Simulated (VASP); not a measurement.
# Potential calculation of W

- system: W (Im-3m, 1 atom in the cell)
- method: Kohn-Sham DFT of a periodic cell, r2SCAN with rVV10, VASP PAW PBE potentials, recommended, no spin polarisation (VASP 6.6.1)

The structure was built on a prototype by a generator; it need not be a known phase. It belongs to a series of runs on one base structure; here: ladder = r2scan-rvv10.

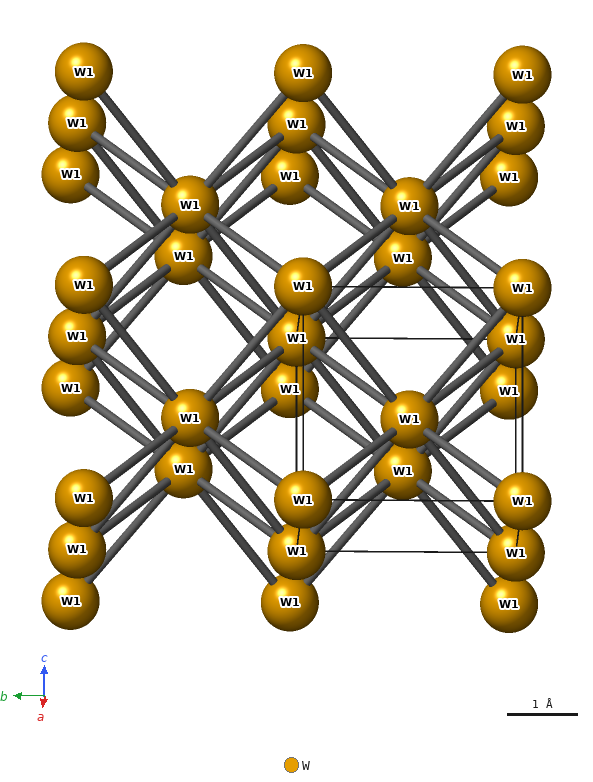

*The structure as given in the input (ball-and-stick view of the cell 2 times as large as that of the calculation, set on its symmetry axes, repeated 2 × 2 × 2, seen at an oblique angle; atoms are numbered from 1 in the order of the input).*

Near neighbours in the crystal (not all of them lie inside the picture): W has 8 W at 2.74 Å.

## INCAR
```
SYSTEM = W
PREC     = Accurate       ! precision mode
ENCUT    = 520            ! plane-wave cutoff, eV
EDIFF    = 1E-7           ! SCF threshold, eV
ISMEAR   = 1              ! smearing method
SIGMA    = 0.1            ! smearing width, eV
LREAL    = .FALSE.        ! projectors in reciprocal space
LASPH    = .TRUE.         ! aspherical terms in the spheres
NELM     = 100            ! most SCF steps
ALGO     = Normal         ! electronic algorithm
ISIF     = 2              ! what is computed and relaxed
LWAVE    = .FALSE.        ! write WAVECAR
LCHARG   = .TRUE.         ! write CHGCAR
METAGGA  = R2SCAN         ! meta-GGA
LMIXTAU  = .TRUE.       
LUSE_VDW = .TRUE.       
IVDW_NL  = 2            
BPARAM   = 11.95        
CPARAM   = 0.0093       
LVHAR    = .TRUE.
```

## KPOINTS
```
Automatic mesh
0
G
  18 18 18
  0 0 0
```

## POSCAR
```
W                                       
1.0
   -1.5835709223      1.5835709223      1.5835709223
    1.5835709223     -1.5835709223      1.5835709223
    1.5835709223      1.5835709223     -1.5835709223
  W             
     1
Direct
     0.0000000000000000    0.0000000000000000    0.0000000000000000
```

Command:
```bash
cat potpaw_PBE.64/W_sv/POTCAR > POTCAR
mpirun -np 1 vasp_std > vasp.out
```

## OSZICAR
```
N       E                     dE             d eps       ncg     rms          rms(c)
DAV:   1     0.390885922456E+02    0.39089E+02   -0.80539E+03  4306   0.148E+03
DAV:   2    -0.537133531361E+02   -0.92802E+02   -0.89593E+02  4629   0.346E+02
DAV:   3    -0.554195629340E+02   -0.17062E+01   -0.16855E+01  4879   0.463E+01
DAV:   4    -0.554303781273E+02   -0.10815E-01   -0.10810E-01  4650   0.372E+00
DAV:   5    -0.554304551252E+02   -0.76998E-04   -0.76996E-04  4841   0.340E-01    0.229E+01
DAV:   6    -0.505481531266E+02    0.48823E+01   -0.23539E+00  4467   0.224E+01    0.465E+00
DAV:   7    -0.512755735749E+02   -0.72742E+00   -0.17562E-01  4332   0.547E+00    0.288E+00
DAV:   8    -0.506443391588E+02    0.63123E+00   -0.47191E-01  4374   0.925E+00    0.318E+00
DAV:   9    -0.510970818581E+02   -0.45274E+00   -0.11628E-01  4527   0.365E+00    0.134E+00
DAV:  10    -0.511318613487E+02   -0.34779E-01   -0.12993E-02  4344   0.146E+00    0.606E-01
DAV:  11    -0.511331317377E+02   -0.12704E-02   -0.25459E-03  4629   0.682E-01    0.966E-02
DAV:  12    -0.511332358401E+02   -0.10410E-03   -0.22912E-04  4425   0.222E-01    0.478E-02
DAV:  13    -0.511332004925E+02    0.35348E-04   -0.66377E-05  4422   0.124E-01    0.363E-02
DAV:  14    -0.511331890222E+02    0.11470E-04   -0.98008E-06  4590   0.429E-02    0.228E-02
DAV:  15    -0.511331818613E+02    0.71608E-05   -0.13386E-05  4545   0.525E-02    0.687E-03
DAV:  16    -0.511331847779E+02   -0.29166E-05   -0.40242E-06  4749   0.257E-02    0.120E-03
DAV:  17    -0.511331829345E+02    0.18435E-05   -0.16520E-07  3970   0.530E-03    0.850E-04
DAV:  18    -0.511331839868E+02   -0.10523E-05   -0.18653E-08  2217   0.188E-03    0.572E-04
DAV:  19    -0.511331833457E+02    0.64105E-06   -0.11542E-08  2181   0.142E-03    0.479E-05
DAV:  20    -0.511331835405E+02   -0.19480E-06   -0.23983E-09  2190   0.752E-04    0.370E-05
DAV:  21    -0.511331834267E+02    0.11385E-06   -0.17068E-10  2172   0.201E-04    0.292E-05
DAV:  22    -0.511331834324E+02   -0.56893E-08   -0.24243E-11  2166   0.838E-05
   1 F= -.51133183E+02 E0= -.51132989E+02  d E =-.584230E-03
```

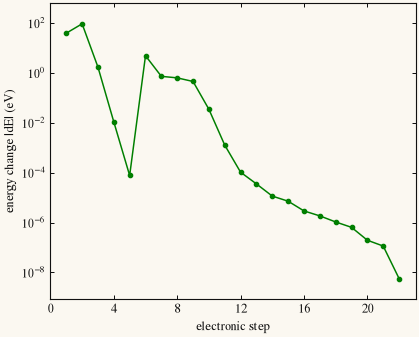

*Convergence of the self-consistent field: energy change |dE| against the electronic step.*

It takes 22 electronic steps. The density is held fixed in the first few steps, and dE rises again when its update begins.

## Parts of OUTCAR
```
SYSTEM = W
   PREC = Accurate
   ENCUT = 520
   EDIFF = 1E-7
   ISMEAR = 1
   LREAL = .FALSE.
   LASPH = .TRUE.
   NELM = 100
   ISIF = 2
   METAGGA = R2SCAN
   IVDW_NL = 2
   BPARAM = 11.95

 ion  position               nearest neighbor table
   1  0.000  0.000  0.000-

  LATTYP: Found a body centered cubic cell.
 ALAT       =     3.1671418446

  Lattice vectors:

 A1 = (  -1.5835709223,   1.5835709223,   1.5835709223)
 A2 = (   1.5835709223,  -1.5835709223,   1.5835709223)
 A3 = (   1.5835709223,   1.5835709223,  -1.5835709223)

Analysis of symmetry for initial positions (statically):
=====================================================================
 Subroutine PRICEL returns:
 Original cell was already a primitive cell.

 Routine SETGRP: Setting up the symmetry group for a
 body centered cubic supercell.

 Subroutine GETGRP returns: Found 48 space group operations
 (whereof 48 operations were pure point group operations)
 out of a pool of 48 trial point group operations.

The static configuration has the point symmetry O_h .

Analysis of symmetry for dynamics (positions and initial velocities):
=====================================================================
 Subroutine PRICEL returns:
 Original cell was already a primitive cell.

 Routine SETGRP: Setting up the symmetry group for a
 body centered cubic supercell.

 Subroutine GETGRP returns: Found 48 space group operations
 (whereof 48 operations were pure point group operations)
 out of a pool of 48 trial point group operations.

The dynamic configuration has the point symmetry O_h .

 Subroutine INISYM returns: Found 48 space group operations
 (whereof 48 operations are pure point group operations),
 and found     1 'primitive' translations

----------------------------------------------------------------------------------------

                                     Primitive cell

  volume of cell :      15.8845

  direct lattice vectors                    reciprocal lattice vectors
    -1.583570922  1.583570922  1.583570922     0.000000000  0.315742095  0.315742095
     1.583570922 -1.583570922  1.583570922     0.315742095  0.000000000  0.315742095
     1.583570922  1.583570922 -1.583570922     0.315742095  0.315742095  0.000000000

  length of vectors
     2.742825295  2.742825295  2.742825295     0.446526752  0.446526752  0.446526752

  position of ions in fractional coordinates (direct lattice)
     0.000000000  0.000000000  0.000000000

  ion indices of the primitive-cell ions
   primitive index   ion index
                 1           1

----------------------------------------------------------------------------------------

 KPOINTS: Automatic mesh

Automatic generation of k-mesh.
 Grid dimensions read from file:
 generate k-points for:   18   18   18

 Generating k-lattice:

  Cartesian coordinates                     Fractional coordinates (reciprocal lattice)
     0.000000000  0.017541227  0.017541227     0.055555556  0.000000000  0.000000000
     0.017541227  0.000000000  0.017541227     0.000000000  0.055555556  0.000000000
     0.017541227  0.017541227  0.000000000     0.000000000  0.000000000  0.055555556

  Length of vectors
     0.024807042  0.024807042  0.024807042

  Shift w.r.t. Gamma in fractional coordinates (k-lattice)
     0.000000000  0.000000000  0.000000000

 Subroutine IBZKPT returns following result:
 ===========================================

 Found    195 irreducible k-points:

 Following reciprocal coordinates:
            Coordinates               Weight
  0.000000  0.000000  0.000000      1.000000
  0.055556  0.000000  0.000000     12.000000
  0.111111  0.000000  0.000000     12.000000
  0.166667  0.000000  0.000000     12.000000
  0.222222  0.000000  0.000000     12.000000
  0.277778  0.000000  0.000000     12.000000
  0.333333  0.000000  0.000000     12.000000
  0.388889  0.000000  0.000000     12.000000
  0.444444  0.000000  0.000000     12.000000
  0.500000  0.000000  0.000000      6.000000
  0.055556  0.055556  0.000000     24.000000
  0.111111  0.055556  0.000000     48.000000
  0.166667  0.055556  0.000000     48.000000
  0.222222  0.055556  0.000000     48.000000
  0.277778  0.055556 -0.000000     48.000000
  0.333333  0.055556  0.000000     48.000000
  0.388889  0.055556  0.000000     48.000000
  0.444444  0.055556  0.000000     48.000000
  0.111111  0.111111  0.000000     24.000000
  0.166667  0.111111  0.000000     48.000000
  0.222222  0.111111  0.000000     48.000000
  0.277778  0.111111  0.000000     48.000000
  0.333333  0.111111  0.000000     48.000000
  0.388889  0.111111  0.000000     48.000000
 [... further k-points ...]
   k-points           NKPTS =    195   k-points in BZ     NKDIM =    195   number of bands    NBANDS=     11
   number of dos      NEDOS =    301   number of ions     NIONS =      1
   total plane-waves  NPLWV =   8000
   dimension x,y,z NGX =    20 NGY =   20 NGZ =   20
   dimension x,y,z NGXF=    40 NGYF=   40 NGZF=   40
   ions per type =               1
   NGX,Y,Z   is equivalent  to a cutoff of  12.12, 12.12, 12.12 a.u.
   NGXF,Y,Z  is equivalent  to a cutoff of  24.24, 24.24, 24.24 a.u.
 SYSTEM =  W
   PREC   = accura    normal or accurate (medium, high low for compatibility)
   ISTART =      0    job   : 0-new  1-cont  2-samecut
   ICHARG =      2    charge: 1-file 2-atom 10-const
   ISPIN  =      1    spin polarized calculation?
   LNONCOLLINEAR =      F non collinear calculations
   LSORBIT =      F    spin-orbit coupling
   LASPH  =      T    aspherical Exc in radial PAW
   ENCUT  =  520.0 eV  38.22 Ry    6.18 a.u.   5.10  5.10  5.10*2*pi/ulx,y,z
   NELM   =    100;   NELMIN=  2; NELMDL= -5     # of ELM steps
   EDIFF  = 0.1E-06   stopping-criterion for ELM
   LREAL  =      F    real-space projection
   EDIFFG = 0.1E-05   stopping-criterion for IOM
   NSW    =      0    number of steps for IOM
   IBRION =     -1    ionic relax: 0-MD 1-quasi-New 2-CG
   NFREE  =      0    steps in history (QN), initial steepest desc. (CG)
   ISIF   =      2    stress and relaxation
   ISYM   =      2    0-nonsym 1-usesym 2-fastsym
   POTIM  = 0.5000    time-step for ionic-motion
   TEBEG  =    0.0;   TEEND  =   0.0 temperature during run
   PSTRESS=    0.0 pullay stress
   NELECT =      14.0000    total number of electrons
   NUPDOWN=      -1.0000    fix difference up-down
   EMIN   =  10.00;   EMAX   =-10.00  energy-range for DOS
   EFERMI =   0.00;   METHOD = LEGACY
   ISMEAR =     1;   SIGMA  =   0.10  broadening in eV -4-tet -1-fermi 0-gaus
   EFERMI_NEDOS =   21; number of points for ismear=-14 and -15
   IALGO  =     38    algorithm
   IMIX   =      4    mixing-type and parameters
     AMIX     =   0.40;   BMIX     =  1.00
     AMIX_MAG =   1.60;   BMIX_MAG =  1.00
  volume/ion in A,a.u.               =      15.88       107.19
  Fermi-wavevector in a.u.,A,eV,Ry     =   1.569616  2.966144 33.520583  2.463693
  Thomas-Fermi vector in A             =   2.671472
   LORBIT       =      0    0 simple, 1 ext, 2 COOP (PROOUT), +10 PAW based schemes
   METAGGA = R2SCAN    functional components
   LHFCALC =     F    Hartree Fock is set to
   AEXX    =    0.0000 exact exchange contribution
   IVDW_NL    =     2    kernel type
   BPARAM     =11.9500
   IVDW    =     0    specifies the selected vdW correction
   LEPSILON=     F    determine dielectric tensor
   LRPA    =     F    only Hartree local field effects (RPA)
 non-spin polarized calculation
 Methfessel and Paxton  Order N= 1 SIGMA  =   0.10
  energy-cutoff  :      520.00
  volume of cell :       15.88
 maximum number of plane-waves:       440
   NGX = 11   NGY = 11   NGZ = 11

 number of electron      14.0000003 magnetization

 Free energy of the ion-electron system (eV)
  ---------------------------------------------------
  ext. energy  EPLUGINS =         0.00000000
  ---------------------------------------------------
  free energy    TOTEN  =       -51.13318343 eV

  energy without entropy =      -51.13259920  energy(sigma->0) =      -51.13298869

 E-fermi :  11.2455     XC(G=0): -14.9636     alpha+bet :-18.1855

 val. band max:       11.2394522084   @ k =  -0.1667   0.1667   0.0556
 cond. band min:      11.2589689497   @ k =  -0.3889   0.3889   0.2778
 fundamental gap:      0.0195167413
 Fermi energy:        11.2455454801

 k-point     1 :       0.0000    0.0000    0.0000
  band No.  band energies     occupation
      1     -64.8400      2.00000
      2     -27.7040      2.00000
      3     -27.7040      2.00000
      4     -27.7040      2.00000
      5       1.1187      2.00000
      6       9.9784      2.00000
      7       9.9784      2.00000
      8       9.9784      2.00000
      9      13.8161      0.00000
     10      13.8161      0.00000
     11      26.4917      0.00000

 k-point     2 :       0.0556    0.0000    0.0000
  band No.  band energies     occupation
      1     -64.8355      2.00000
      2     -27.7487      2.00000
      3     -27.7178      2.00000
      4     -27.7042      2.00000
      5       1.2750      2.00000
      6       9.8817      2.00000
      7       9.9558      2.00000
      8      10.1284      2.00000
      9      13.6578      0.00000
     10      13.8154      0.00000
     11      26.6255      0.00000

 k-point     3 :       0.1111    0.0000    0.0000
  band No.  band energies     occupation
      1     -64.8226      2.00000
      2     -27.8761      2.00000
      3     -27.7574      2.00000
      4     -27.7049      2.00000
      5       1.7264      2.00000
      6       9.6147      2.00000
      7       9.8609      2.00000
      8      10.5733      2.00000
      9      13.3163      0.00000
     10      13.8214      0.00000
     11      26.9591      0.00000

 k-point     4 :       0.1667    0.0000    0.0000
  band No.  band energies     occupation
      1     -64.8027      2.00000
      2     -28.0673      2.00000
      3     -27.8175      2.00000
      4     -27.7059      2.00000
      5       2.4175      2.00000
      6       9.2340      2.00000
      7       9.6518      2.00000
      8      11.2976      0.23739
      9      13.0557     -0.00000
     10      13.8540      0.00000
     11      27.2465      0.00000

 k-point     5 :       0.2222    0.0000    0.0000
  band No.  band energies     occupation
      1     -64.7783      2.00000
      2     -28.2960      2.00000
      3     -27.8904      2.00000
      4     -27.7071      2.00000
      5       3.2403      2.00000
      6       8.8058      2.00000
      7       9.3908      2.00000
      8      12.2739     -0.00000
      9      13.0307     -0.00000
     10      13.9342      0.00000
     11      27.0563      0.00000

 [... the levels of 18 k-points are left out ...]

 k-point    24 :       0.3889    0.1111    0.0000
  band No.  band energies     occupation
      1     -64.6897      2.00000
      2     -28.9859      2.00000
      3     -28.1823      2.00000
      4     -27.7719      2.00000
      5       5.1489      2.00000
      6       7.6687      2.00000
      7      10.5259      2.00000
      8      13.5013      0.00000
      9      14.9044      0.00000
     10      17.8785      0.00000
     11      22.7391      0.00000

 [... further k-points ...]

------------------------ aborting loop because EDIFF is reached ----------------------------------------

  FORCE on cell =-STRESS in cart. coord.  units (eV):
  Direction    XX          YY          ZZ          XY          YZ          ZX
  --------------------------------------------------------------------------------------
  -------------------------------------------------------------------------------------
  Total       -0.0021337     -0.0021337     -0.0021337     -0.0000000     -0.0000000      0.0000000
  in kB       -0.2152170     -0.2152170     -0.2152170     -0.0000000     -0.0000000      0.0000000
  external PRESSURE =      -0.2152170 kB  Pullay stress =       0.0000000 kB

 VOLUME and BASIS-vectors are now :
 -----------------------------------------------------------------------------
  energy-cutoff  :      520.00
  volume of cell :       15.88
      direct lattice vectors                 reciprocal lattice vectors
    -1.583570922  1.583570922  1.583570922     0.000000000  0.315742095  0.315742095
     1.583570922 -1.583570922  1.583570922     0.315742095  0.000000000  0.315742095
     1.583570922  1.583570922 -1.583570922     0.315742095  0.315742095  0.000000000

 POSITION                                       TOTAL-FORCE (eV/Angst)
 -----------------------------------------------------------------------------------
      0.00000      0.00000      0.00000        -0.000000      0.000000     -0.000000
 -----------------------------------------------------------------------------------
    total drift:                                0.000000      0.000000      0.000000

  FREE ENERGIE OF THE ION-ELECTRON SYSTEM (eV)
  ---------------------------------------------------
  free  energy   TOTEN  =       -51.1331834324 eV

  energy  without entropy=      -51.1325992022  energy(sigma->0) =      -51.13298869
```

## CONTCAR
```
W
   1.00000000000000
    -1.5835709223000001    1.5835709223000001    1.5835709223000001
     1.5835709223000001   -1.5835709223000001    1.5835709223000001
     1.5835709223000001    1.5835709223000001   -1.5835709223000001
  W
     1
Direct
     0.0000000000000000    0.0000000000000000    0.0000000000000000

  0.00000000E+00  0.00000000E+00  0.00000000E+00
```

## Results in brief

| quantity | value |
| --- | --- |
| outcome | converged |
| space group (tolerance 0.01 Å) | Im-3m (229) |
| electrons treated | 14 |
| free energy | −51.1332 eV |
| Fermi energy of the self-consistent step | 11.246 eV |
| gap on the k-point mesh | none (metallic) |
| pressure | −0.02 GPa |
| largest force (length of the vector) | under 0.001 eV/Å |
| hardware | 1 thread of Intel Xeon @ 2.50GHz (Skylake/Cascade Lake), 64 GiB of memory available, shared host |
| wall time | 2.5 min |
| peak memory | 0.21 GiB |

## Notes

Spin–orbit coupling is left out, which matters for W.
